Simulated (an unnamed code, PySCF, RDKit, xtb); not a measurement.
# Which structure has the formula CH4MgO2?

Only the formula CH4MgO2 is given. Aim: find the structure of lowest free energy at 298.15 K, then its properties.

Plan: many cheap relaxations first (GFN2-xTB), then density-functional screening, relaxation at PBE0-D3(BJ)/def2-SVP, vibrations and a final energy. The numbers are computed, not measured.

4 further runs of the same task are left out: 4 set aside as unsound or not needed.

## (1) Candidates

All bonding patterns within simple valence rules are listed by program: one Lewis structure each, at most two rings and one unusual centre or charged pair. O–O, O–halogen and N–halogen bonds and N–N–N chains are not drawn. That gives 14 candidates.

```
label                 SMILES     spin
 c056   O[C@@H]1[OH+][MgH-]1  singlet
 c083  [OH][Mg-]1[CH2][OH+]1  singlet
 c167        O=C[OH+][MgH2-]  singlet
 c200  [CH2+][Mg-]([OH])[OH]  singlet
 c309       C=[O+][MgH-][OH]  singlet
 c322       O/C=[O+]/[MgH2-]  singlet
 c547           C[O][Mg][OH]  singlet
 c560     O=[CH][MgH-][OH2+]  singlet
 c563  [OH2+][Mg-]1[CH2][O]1  singlet
 c593         O[CH2][Mg][OH]  singlet
 c691             OC[O][MgH]  singlet
 c904      C1[O][MgH-][OH+]1  singlet
 c966          O[CH](O)[MgH]  singlet
 c992       O/C=[O+]\[MgH2-]  singlet
```

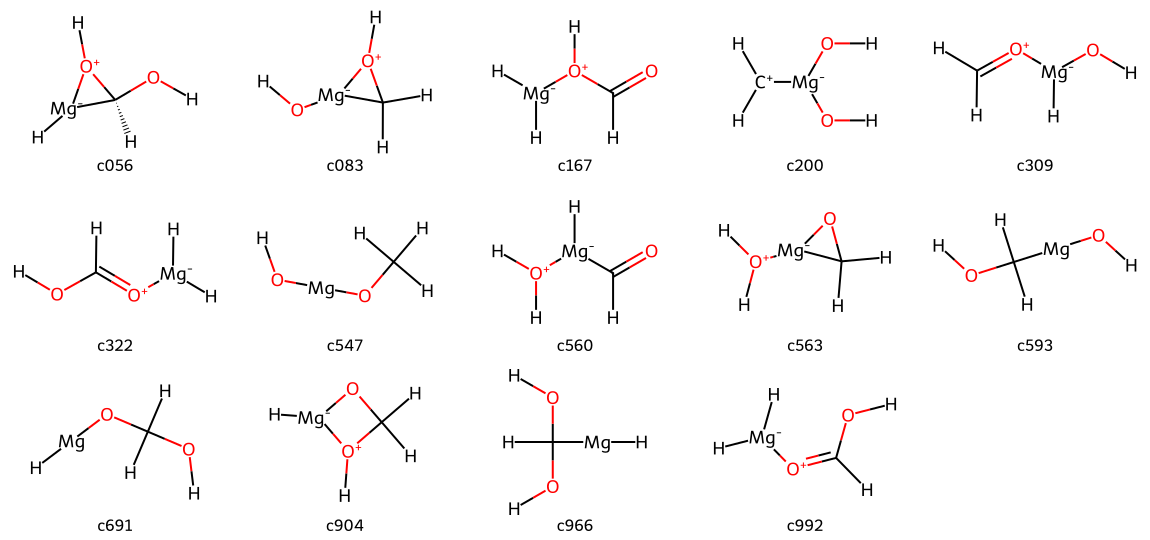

Structural formulas of the candidates.

Candidates are built by distance geometry, with a force field where one applies, in up to four conformers (letters a to d). 6 starts with atoms placed at random are added, to find patterns that the rules miss.

## (2) First filter: tight binding

All 23 starts are relaxed the same way. One of them, c200a (enumerated, embedded by distance geometry and UFF), in full:

start.xyz reads:

```xyz
8
c200a
C     -0.052626    -1.421789     0.208855
Mg     1.876522    -1.659581    -0.467232
O      2.285250    -1.506576    -2.469034
O      3.416454    -1.887483     0.788688
H     -0.887102    -1.292395    -0.480207
H     -0.263691    -1.495645     1.286259
H      2.237422    -2.466488    -2.784837
H      3.510329    -2.883750     0.890370
```

Started as:

```sh
xtb start.xyz --gfn 2 --opt
```

The log of the run (excerpt; [...] marks lines left out):

```text
* xtb version 6.7.1
[...]
          :  # basis functions                  26          :
[...]
          :  # electrons                        22          :
[...]
          :  Hamiltonian                  GFN2-xTB          :
[...]
          :  net charge                          0          :
          :  unpaired electrons                  0          :
[...]
   *** convergence criteria satisfied after 43 iterations ***
[...]
   *** GEOMETRY OPTIMIZATION CONVERGED AFTER 69 ITERATIONS ***
[...]
   *** convergence criteria satisfied after 3 iterations ***
[...]
         ::                     SUMMARY                     ::
         :::::::::::::::::::::::::::::::::::::::::::::::::::::
         :: total energy             -12.837925762216 Eh    ::
         :: gradient norm              0.000292411961 Eh/a0 ::
         :: HOMO-LUMO gap              2.697293699705 eV    ::
         ::.................................................::
         :: SCC energy               -12.929895980278 Eh    ::
         :: -> isotropic ES            0.129355855526 Eh    ::
         :: -> anisotropic ES          0.005128193403 Eh    ::
         :: -> anisotropic XC         -0.000276819284 Eh    ::
         :: -> dispersion             -0.002713441896 Eh    ::
         :: repulsion energy           0.091970218061 Eh    ::
         :: add. restraining           0.000000000000 Eh    ::
         :: total charge               0.000000000000 e     ::
         :::::::::::::::::::::::::::::::::::::::::::::::::::::
[...]
        11        2.0000           -0.3832105             -10.4277 (HOMO)
        12                         -0.2840868              -7.7304 (LUMO)
[...]
     #   Z          covCN         q      C6AA      α(0)
     1   6 C        3.503    -0.005    22.248     6.993
     2  12 Mg       2.114     0.368   107.623    24.189
     3   8 O        1.506    -0.595    25.170     6.766
     4   8 O        2.258    -0.396    20.721     6.148
     5   1 H        0.925     0.033     2.542     2.493
     6   1 H        0.925     0.033     2.545     2.495
     7   1 H        0.809     0.285     0.768     1.377
     8   1 H        0.804     0.277     0.794     1.399
[...]
     #   Z sym  total        # sym  WBO       # sym  WBO       # sym  WBO
 ---------------------------------------------------------------------------
     1   6 C    3.902 --     4 O    0.992     6 H    0.967     5 H    0.967
                             2 Mg   0.867
     2  12 Mg   2.239 --     3 O    1.102     1 C    0.867     4 O    0.195
     3   8 O    2.077 --     2 Mg   1.102     7 H    0.884
     4   8 O    2.111 --     1 C    0.992     8 H    0.894     2 Mg   0.195
     5   1 H    0.999 --     1 C    0.967
     6   1 H    0.999 --     1 C    0.967
     7   1 H    0.919 --     3 O    0.884
     8   1 H    0.923 --     4 O    0.894
 ---------------------------------------------------------------------------
[...]
molecular dipole:
                 x           y           z       tot (Debye)
 q only:       -0.210      -0.345       0.613
   full:        0.149      -0.731       1.373       3.971
molecular quadrupole (traceless):
[...]
          | TOTAL ENERGY              -12.837925762216 Eh   |
          | GRADIENT NORM               0.000292411961 Eh/α |
          | HOMO-LUMO GAP               2.697293699705 eV   |
           -------------------------------------------------
[...]
```

## (3) Distinct minima at GFN2-xTB

23 of the 23 relaxations converged; 8 ended on a minimum already found. 15 distinct structures remain:

```
label             start               SMILES after     spin  energy (kcal/mol)           note
c309b             drawn      [CH2]1[O][MgH][OH]1 ‡  singlet                0.0  bonds changed
c992a             drawn        [OH][CH][O][MgH2] ‡  singlet               14.7               
c167a             drawn      [CH]1[O][MgH2][OH]1 ‡  singlet               19.9  bonds changed
c547a             drawn               C[O][Mg][OH]  singlet               21.0               
c322a             drawn        [OH][CH][O][MgH2] ‡  singlet               22.2               
c083a             drawn      [OH][Mg]1[CH2][OH]1 ‡  singlet               39.8               
c593a             drawn             O[CH2][Mg][OH]  singlet               41.1               
c056a             drawn    [OH]1[CH]2[OH][MgH]12 ‡  singlet               41.3  bonds changed
c966a             drawn      [OH][CH]1[OH][MgH]1 ‡  singlet               47.1  bonds changed
 c134            random  [H]1[O]2[C][OH][MgH2]12 ‡  singlet               54.1               
c560b  drawn and random  [H]1[OH][MgH]12[CH][O]2 ‡  singlet               55.5  bonds changed
 c637            random  [H]1[OH][MgH]12[CH][O]2 ‡  singlet               57.0               
 c263            random  [H]1[OH][MgH2]12[C][O]2 ‡  singlet               59.0               
c563a             drawn  [H]1[OH][Mg]12[CH2][O]2 ‡  singlet               61.4  bonds changed
 c964            random        [CH][OH][MgH][OH] ‡  singlet               80.1
```

‡ marks the bonded skeleton alone, with all bonds drawn single: no Lewis structure was assigned that passes a check against the bond lengths.

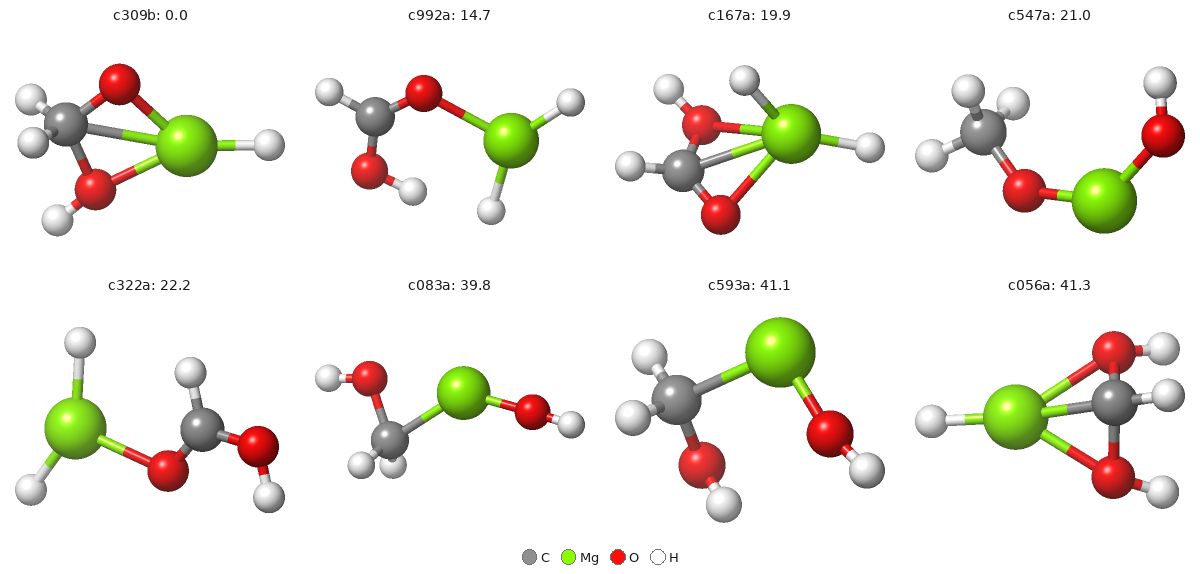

The 8 lowest minima that did not fall apart, with their GFN2-xTB energies in kcal/mol.

## (4) Single points on the low minima

A choice of the minima (the low ones first, few conformers of a pattern, up to a cap) and the lowest that fell apart get a single point at r2SCAN-D4/def2-SVP on the tight-binding geometry, and one at HF/STO-3G for comparison. The lowest singlets are also tried as triplets at the same geometry (label ending in t). The first, c309b:

input.yaml reads:

```yaml
crystal:
  periodic: [false, false, false]
  atoms:
    - symbol: C
      position_ang: [0.655488, -1.960916, -0.179594]
    - symbol: Mg
      position_ang: [2.655779, -0.991366, -0.858851]
    - symbol: O
      position_ang: [0.877598, -0.733106, -0.575743]
    - symbol: O
      position_ang: [1.951656, -2.686033, -0.232821]
    - symbol: H
      position_ang: [0.303352, -2.031726, 0.872200]
    - symbol: H
      position_ang: [-0.040710, -2.521617, -0.839735]
    - symbol: H
      position_ang: [3.812198, -0.081743, -1.351720]
    - symbol: H
      position_ang: [1.828907, -3.599936, 0.047201]
basis:
  gaussian:
    orbitals: def2-SVP
hamiltonian:
  xc: r2scan
  dispersion: d4
total_charge: 0
scf:
  lower_state_search: off
```

Started as:

```sh
dft run input.yaml --threads 1 --pin off --max-ram 2610MiB --events-out events.jsonl --progress --plain --runs-dir runs
```

The log of the run (excerpt; [...] marks lines left out):

```text
Warning: RAYON_NUM_THREADS=1 ignored (pool sized by the plan → 1); use --threads N
Functional definition: r2SCAN
  name "r2SCAN"
[...]
855 factors; their error is unknown
[...]
mean field -10631.76543634 eV, -390.7101733162 hartree, gradient 8.3e-6 eV, S^2 0.000000; 0 other end points of the search recorded, 0 dependent functions left out
reference -10631.76545208 eV, -390.7101738947 hartree; 19, 19 occupied and 61, 61 virtual orbitals, 855 factors
Total energy: -10631.79530865 eV, -390.7112711030 hartree
Checks for a lower state left out: stability, starts, cluster_reference, orbital_swaps, neighbouring_geometries, increment
```

Run time: 6 s. Hardware: 1 thread of AMD EPYC (Zen 3), shared host.

Relative energies in kcal/mol, each column from its lowest structure that stays in one piece:

```
 label                 SMILES     spin  GFN2-xTB  HF/STO-3G  r2SCAN-D4/def2-SVP
 c547a           C[O][Mg][OH]  singlet      21.0       13.6                 0.0
 c309b  [CH2]1[O][MgH][OH]1 ‡  singlet       0.0        0.0                14.1
 c992a    [OH][CH][O][MgH2] ‡  singlet      14.7       62.5                25.8
 c083a  [OH][Mg]1[CH2][OH]1 ‡  singlet      39.8       47.4                32.1
 c322a    [OH][CH][O][MgH2] ‡  singlet      22.2       68.1                34.3
 c167a  [CH]1[O][MgH2][OH]1 ‡  singlet      19.9       83.2                50.0
c547at           C[O][Mg][OH]  triplet         –          –                82.5
c992at    [OH][CH][O][MgH2] ‡  triplet         –          –               131.3
c309bt  [CH2]1[O][MgH][OH]1 ‡  triplet         –          –               139.6
```

‡ marks the bonded skeleton alone, with all bonds drawn single: no Lewis structure was assigned that passes a check against the bond lengths.

## (5) Third filter: density-functional geometries

3 candidates are relaxed at PBE0-D3(BJ)/def2-SVP (chosen among the lowest in one piece). The first, c547a:

input.yaml reads:

```yaml
crystal:
  periodic: [false, false, false]
  atoms:
    - {symbol: C, position_ang: [0.883459, -0.818698, -0.933115]}
    - {symbol: Mg, position_ang: [1.371619, -3.025482, 0.889038]}
    - {symbol: O, position_ang: [0.599098, -1.672277, 0.117519]}
    - {symbol: O, position_ang: [2.879394, -3.807819, 0.582648]}
    - {symbol: H, position_ang: [0.810740, -1.328308, -1.902752]}
    - {symbol: H, position_ang: [1.879930, -0.365260, -0.846533]}
    - {symbol: H, position_ang: [0.139632, -0.012463, -0.907902]}
    - {symbol: H, position_ang: [3.487145, -3.605800, -0.122738]}
basis:
  gaussian: {orbitals: def2-SVP}
scf: {lower_state_search: off}
hamiltonian: {xc: {name: PBE0}, dispersion: d3bj}
relax: {f_tol: 0.003}
```

Started as:

```sh
dft run input.yaml --threads 1 --pin off --max-ram 2610MiB --events-out events.jsonl --progress --plain --runs-dir runs
```

The log of the run (excerpt; [...] marks lines left out):

```text
Warning: RAYON_NUM_THREADS=1 ignored (pool sized by the plan → 1); use --threads N
[...]
Functional definition: PBE0
  name "PBE0"
[...]
815 factors; integrals over basis functions are off by at most 2.9e-4 eV
[...]
mean field -10627.22650606 eV, -390.5433707048 hartree, gradient 1.8e-6 eV, S^2 0.000000; 0 other end points of the search recorded, 0 dependent functions left out
[...]
reference -10627.22653834 eV, -390.5433718913 hartree; 19, 19 occupied and 61, 61 virtual orbitals, 815 factors
relax step   1: F+E_penalty+E_count = -10627.32369883 eV  Δ(F+E_penalty+E_count) = +0.000e0 eV  max|allowed force component| = 1.429e0 eV/Å  Δτ_max = 0.0000 Å  (15 SCF iters, accepted)
[...]
relax step   5: F+E_penalty+E_count = -10627.90328410 eV  Δ(F+E_penalty+E_count) = -8.172e-2 eV  max|allowed force component| = 3.462e-1 eV/Å  Δτ_max = 0.2000 Å  (19 SCF iters, accepted)
[...]
Total energy: -10628.15121489 eV, -390.5773531276 hartree
Atom 0 at     0.607390    -0.484533    -1.055800 Å, force    -0.000571     0.000776    -0.000437 eV/Å
Atom 1 at     2.220301    -2.897991     0.137995 Å, force    -0.001620     0.002371    -0.001144 eV/Å
Atom 2 at     1.312124    -1.538323    -0.535198 Å, force     0.001256    -0.001956     0.001088 eV/Å
Atom 3 at     3.122896    -4.250459     0.808140 Å, force     0.000867    -0.001012     0.000360 eV/Å
Atom 4 at     0.202190    -0.707384    -2.063898 Å, force    -0.000006     0.000101     0.000071 eV/Å
Atom 5 at     1.230676     0.426915    -1.160140 Å, force    -0.000124    -0.000019    -0.000010 eV/Å
Atom 6 at    -0.258571    -0.204355    -0.421983 Å, force    -0.000024     0.000220    -0.000213 eV/Å
Atom 7 at     3.614011    -4.979977     1.167048 Å, force     0.000221    -0.000482     0.000284 eV/Å
Dipole moment:     0.072335    -0.106116     0.051724 e Å
Checks for a lower state left out: stability, starts, cluster_reference, orbital_swaps, neighbouring_geometries, increment
```

Run time: 2.2 min. Hardware: 1 thread of AMD EPYC (Zen 3), shared host.

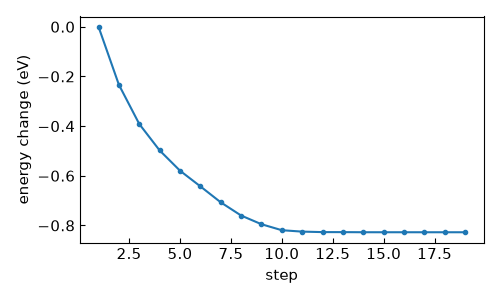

Energy along the run, all evaluated steps.

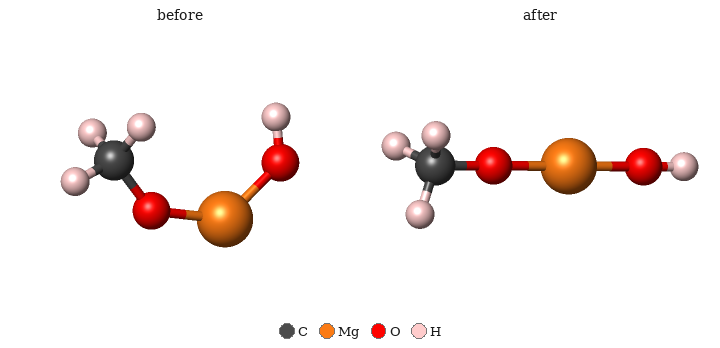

Before and after, at one scale.

After the run. Bond lengths: C1–O3 1.370 Å, Mg2–O3 1.768 Å, Mg2–O4 1.759 Å, C1–H5 1.109 Å, C1–H6 1.109 Å, C1–H7 1.109 Å, O4–H8 0.950 Å. Angles: C1–O3–Mg2 179.9°, O3–Mg2–O4 180.0°, O3–C1–H5 112.3°, O3–C1–H6 112.3°, O3–C1–H7 112.3°, Mg2–O4–H8 179.7°, H5–C1–H6 106.6°, H5–C1–H7 106.6°, H6–C1–H7 106.6°.

## (6) The relaxed candidates

```
label     spin  r2SCAN-D4/def2-SVP (kcal/mol)  PBE0-D3(BJ)/def2-SVP, relaxed (kcal/mol)     time
c547a  singlet                            0.0                                       0.0  2.2 min
c309b  singlet                           14.1                                      22.0     68 s
c992a  singlet                           25.8                                      38.6     62 s
```

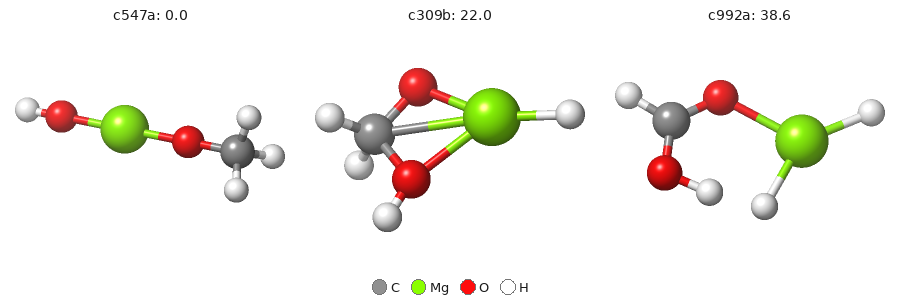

The relaxed structures, with energies at PBE0-D3(BJ)/def2-SVP in kcal/mol.

## (7) Are they minima? Harmonic frequencies

The lowest few in one piece go on as finalists. Harmonic vibrations at PBE0-D3(BJ)/def2-SVP test each finalist and give the zero-point energy and the thermal terms. The first, c547a:

input.yaml reads:

```yaml
crystal:
  periodic: [false, false, false]
  atoms:
    - {symbol: C, position_ang: [0.607390, -0.484533, -1.055800]}
    - {symbol: Mg, position_ang: [2.220301, -2.897991, 0.137995]}
    - {symbol: O, position_ang: [1.312124, -1.538323, -0.535198]}
    - {symbol: O, position_ang: [3.122896, -4.250459, 0.808140]}
    - {symbol: H, position_ang: [0.202190, -0.707384, -2.063898]}
    - {symbol: H, position_ang: [1.230676, 0.426915, -1.160140]}
    - {symbol: H, position_ang: [-0.258571, -0.204355, -0.421983]}
    - {symbol: H, position_ang: [3.614011, -4.979977, 1.167048]}
basis:
  gaussian: {orbitals: def2-SVP}
hamiltonian: {xc: pbe0, dispersion: d3bj}
scf: {lower_state_search: off}
phonons: {}
```

Started as:

```sh
dft run input.yaml --threads 1 --pin off --max-ram 2610MiB --events-out events.jsonl --progress --plain --runs-dir runs
```

The log of the run (excerpt; [...] marks lines left out):

```text
Warning: RAYON_NUM_THREADS=1 ignored (pool sized by the plan → 1); use --threads N
Functional definition: PBE0
  name "PBE0"
[...]
815 factors; integrals over basis functions are off by at most 2.9e-4 eV
[...]
mean field -10628.06435696 eV, -390.5741611576 hartree, gradient 5.4e-6 eV, S^2 0.000000; 0 other end points of the search recorded, 0 dependent functions left out
[...]
reference -10628.06438800 eV, -390.5741622984 hartree; 19, 19 occupied and 61, 61 virtual orbitals, 815 factors
[...]
815 factors; integrals over basis functions are off by at most 2.9e-4 eV
mean field -10628.06418292 eV, -390.5741547615 hartree, gradient 1.9e-6 eV, S^2 0.000000; 0 other end points of the search recorded, 0 dependent functions left out
[...]
reference -10628.06421395 eV, -390.5741559019 hartree; 19, 19 occupied and 61, 61 virtual orbitals, 815 factors
[...]
815 factors; integrals over basis functions are off by at most 2.9e-4 eV
[...]
Atom 1 at     2.220301    -2.897991     0.137995 Å, force    -0.001599     0.002349    -0.001133 eV/Å
Atom 2 at     1.312124    -1.538323    -0.535198 Å, force     0.001243    -0.001937     0.001081 eV/Å
Atom 3 at     3.122896    -4.250459     0.808140 Å, force     0.000861    -0.001004     0.000354 eV/Å
Atom 4 at     0.202190    -0.707384    -2.063898 Å, force    -0.000000     0.000112     0.000078 eV/Å
Atom 5 at     1.230676     0.426915    -1.160140 Å, force    -0.000113    -0.000012    -0.000022 eV/Å
Atom 6 at    -0.258571    -0.204355    -0.421983 Å, force    -0.000036     0.000222    -0.000212 eV/Å
Atom 7 at     3.614011    -4.979977     1.167048 Å, force     0.000221    -0.000483     0.000286 eV/Å
Dipole moment:     0.072335    -0.106115     0.051724 e Å
Vibrations: 74.09 74.26 99.69 100.12 176.63 176.66 507.23 876.91 1189.73 1189.74 1316.79 1474.81 1474.84 1483.51 2967.18 3034.84 3034.86 4114.50 cm⁻¹, zero-point energy 1.448530 eV
Checks for a lower state left out: stability, starts, cluster_reference, orbital_swaps, neighbouring_geometries, increment
```

Wall time 3.3 min (1 thread of AMD EPYC (Zen 3), shared host).

## (8) Zero-point energy and free-energy terms

At 298.15 K and 1 atm, ideal gas, rigid rotor and harmonic oscillator:

```
label                 SMILES     spin  point group  lowest mode (cm⁻¹)  zero-point (kcal/mol)  G − E (kcal/mol)
c547a           C[O][Mg][OH]  singlet          C3v                  74                   33.4              14.5
c309b  [CH2]1[O][MgH][OH]1 ‡  singlet           Cs                  76                   32.2              14.3
c992a    [OH][CH][O][MgH2] ‡  singlet           Cs                 186                   28.5              10.8
```

‡ marks the bonded skeleton alone, with all bonds drawn single: no Lewis structure was assigned that passes a check against the bond lengths.

## (9) Last filter: a higher level

Each finalist gets a single point at CCSD(T)/def2-TZVP.

c547a, CCSD(T)/def2-TZVP:

Edit input.yaml of step 7 so:

```diff
@@ -12,5 +12,3 @@
 basis:
-  gaussian: {orbitals: def2-SVP}
-hamiltonian: {xc: pbe0, dispersion: d3bj}
-scf: {lower_state_search: off}
-phonons: {}
+  gaussian: {orbitals: def2-TZVP}
+correlation: {method: ccsd_t, frozen_orbitals: {H: 0, Mg: 1, O: 1, C: 1}}
```

Started as:

```sh
dft run input.yaml --threads 1 --pin off --max-ram 2610MiB --events-out events.jsonl --progress --plain --runs-dir runs
```

The log of the run (excerpt; [...] marks lines left out):

```text
Warning: RAYON_NUM_THREADS=1 ignored (pool sized by the plan → 1); use --threads N
Functional definition: HF
  name "HF"
[...]
1085 factors; integrals over basis functions are off by at most 1.3e-3 eV
[...]
mean field -10603.81023771 eV, -389.6828387151 hartree, gradient 2.2e-6 eV, S^2 0.000000; 0 other end points of the search recorded, 0 dependent functions left out
4 core orbitals not correlated: weight in the atoms' cores, before any rotation towards them, 1.000 or more for the frozen orbitals, at most 0.000 for the correlated occupied ones
reference -10603.81023771 eV, -389.6828387151 hartree; 15, 15 occupied and 130, 130 virtual orbitals, 1085 factors
second order -23.11225804 eV of doubles, -0.00000000 eV of singles
cycle   1  -23.14240490 eV  change   -3.0e-2 eV  update   9.7e-2
[...]
cycle   9  -23.68819177 eV  change   -3.3e-6 eV  update   1.8e-5
perturbative correction -0.67786978 eV, -0.0249112550 hartree
Total energy: -10628.17629926 eV, -390.5782749613 hartree
```

Wall time 2.6 min (1 thread of AMD EPYC (Zen 3), shared host); peak memory 1.2 GiB.

## (10) c309b at CCSD(T)/def2-TZVP

input.yaml reads:

```yaml
crystal:
  periodic: [false, false, false]
  atoms:
    - {symbol: C, position_ang: [0.549341, -1.993634, -0.149220]}
    - {symbol: Mg, position_ang: [2.628870, -0.801274, -0.908140]}
    - {symbol: O, position_ang: [0.747509, -0.745095, -0.544910]}
    - {symbol: O, position_ang: [1.907387, -2.621306, -0.243880]}
    - {symbol: H, position_ang: [0.227538, -2.113209, 0.910065]}
    - {symbol: H, position_ang: [-0.117346, -2.601155, -0.802219]}
    - {symbol: H, position_ang: [4.135821, -0.180652, -1.388885]}
    - {symbol: H, position_ang: [1.965149, -3.550117, 0.008125]}
basis:
  gaussian:
    orbitals: def2-TZVP
correlation:
  method: ccsd_t
  frozen_orbitals: {H: 0, Mg: 1, O: 1, C: 1}
```

Started as:

```sh
dft run input.yaml --threads 1 --pin off --max-ram 2610MiB --events-out events.jsonl --progress --plain --runs-dir runs
```

The log of the run (excerpt; [...] marks lines left out):

```text
Warning: RAYON_NUM_THREADS=1 ignored (pool sized by the plan → 1); use --threads N
Functional definition: HF
  name "HF"
[...]
1090 factors; integrals over basis functions are off by at most 1.3e-3 eV
[...]
mean field -10602.66077926 eV, -389.6405968961 hartree, gradient 1.5e-6 eV, S^2 0.000000; 0 other end points of the search recorded, 0 dependent functions left out
4 core orbitals not correlated: weight in the atoms' cores, before any rotation towards them, 1.000 or more for the frozen orbitals, at most 0.000 for the correlated occupied ones
reference -10602.66077926 eV, -389.6405968961 hartree; 15, 15 occupied and 130, 130 virtual orbitals, 1090 factors
second order -22.98045051 eV of doubles, -0.00000000 eV of singles
cycle   1  -23.04188968 eV  change   -6.1e-2 eV  update   9.9e-2
[...]
cycle   9  -23.63948381 eV  change   -9.8e-6 eV  update   3.4e-5
perturbative correction -0.72667843 eV, -0.0267049396 hartree
Total energy: -10627.02694150 eV, -390.5360368424 hartree
```

It took 2.5 min on 1 thread of AMD EPYC (Zen 3), shared host; peak memory 1.2 GiB.

(Part 1 of 2 ends here.)
